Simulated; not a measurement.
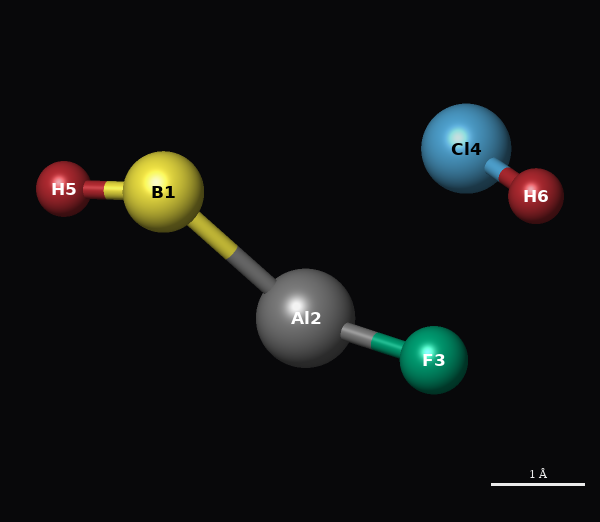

Numbered structure. The geometry was computed by an optimisation with PBE0-D4/def2-TZVP. No frequency run is at hand to confirm it as a minimum.

List the bonds and their lengths.

| bond | length (Å) |
| --- | --- |
| B1–Al2 | 2.104 |
| B1–H5 | 1.207 |
| Al2–F3 | 1.673 |
| Cl4–H6 | 1.288 |

The PBE0-D4/def2-TZVP run behind this (6 atoms in its input) took 12 s of wall time on 2 threads of AMD EPYC 9R45. The host was shared, so the time is rough. The program was a development build.
